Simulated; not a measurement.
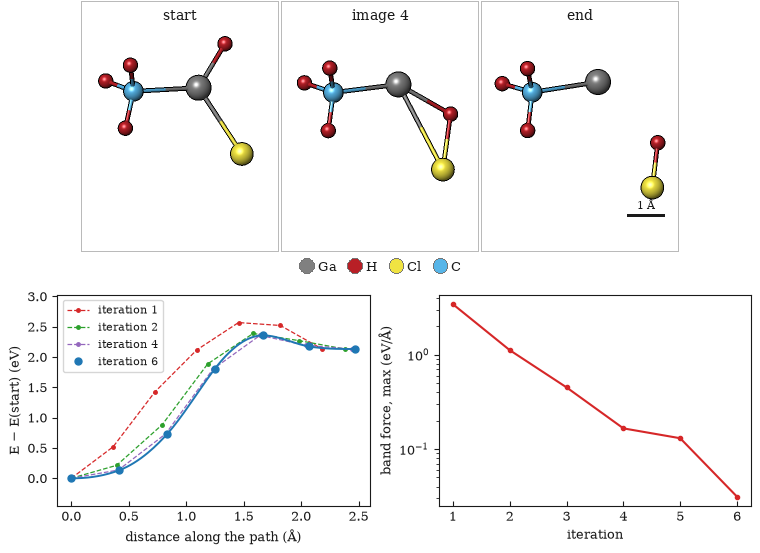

A search for the minimum-energy path of CH4ClGa by the nudged elastic band. Images are numbered from 0 (start) to 6 (end). The plot follows the band through its iterations. Style: ball-and-stick. Shown at a tilt.

Theory: RKS r2SCANh-D4/def2-SVP.

The input:
```yaml
crystal:
  periodic: [false, false, false]
  atoms:
    - { symbol: Ga, position_ang: [0.079191, -0.000965, 0.323171] }
    - { symbol: H, position_ang: [0.118152, -0.013088, 1.877611] }
    - { symbol: Cl, position_ang: [2.034507, 0.012006, -0.600949] }
    - { symbol: C, position_ang: [-1.449948, 0.001637, -0.880621] }
    - { symbol: H, position_ang: [-2.052834, -0.905094, -0.722314] }
    - { symbol: H, position_ang: [-2.098273, 0.864315, -0.666803] }
    - { symbol: H, position_ang: [-1.134794, 0.041188, -1.930598] }
basis:
  gaussian: { orbitals: def2-SVP }
hamiltonian:
  xc: r2scanh
  dispersion: d4
neb:
  order_check: false
  images: 5
  f_tol: 0.05
  max_iterations: 60
  initial_path: linear
  final_atoms:
    - { symbol: Ga, position_ang: [-0.81389469, 0.00314633, 0.86940849] }
    - { symbol: H, position_ang: [1.50550609, 0.00036876, 1.11757299] }
    - { symbol: Cl, position_ang: [2.3539855, -0.00622455, 0.11216699] }
    - { symbol: C, position_ang: [-1.74854902, 0.00135557, -0.9103117] }
    - { symbol: H, position_ang: [-2.34967757, -0.91363505, -1.04529865] }
    - { symbol: H, position_ang: [-2.42979938, 0.86344391, -1.00656764] }
    - { symbol: H, position_ang: [-1.02156992, 0.05154402, -1.73747349] }
```

Command:
```bash
dft run input.yaml --threads 2 --pin off --max-ram 3072MiB --backend cpu --events-out ev --progress --plain --runs-dir out
```

Judge this run.

Answer. The run is converged, with reservations. The band converged in 6 iterations. The largest component of the band force went from 3.4 to 0.031 eV/Å. The climbing image converged on the top of the path. Its curvatures weren't checked. The straight starting path can push atoms close together and costs iterations. The first iteration put the highest image at 2.57 eV. The highest point, image 4, lies 2.36 eV above the start and 0.23 eV above the end; the end is at +2.13 eV relative to the start.

Time and hardware: the r2SCANh-D4/def2-SVP path search behind this (7 atoms in its input) took 1.9 min (wall time) on 2 threads of Arm Neoverse V1, with a peak memory of 0.19 GiB. The host was shared, so the time is rough. The program was a development build.
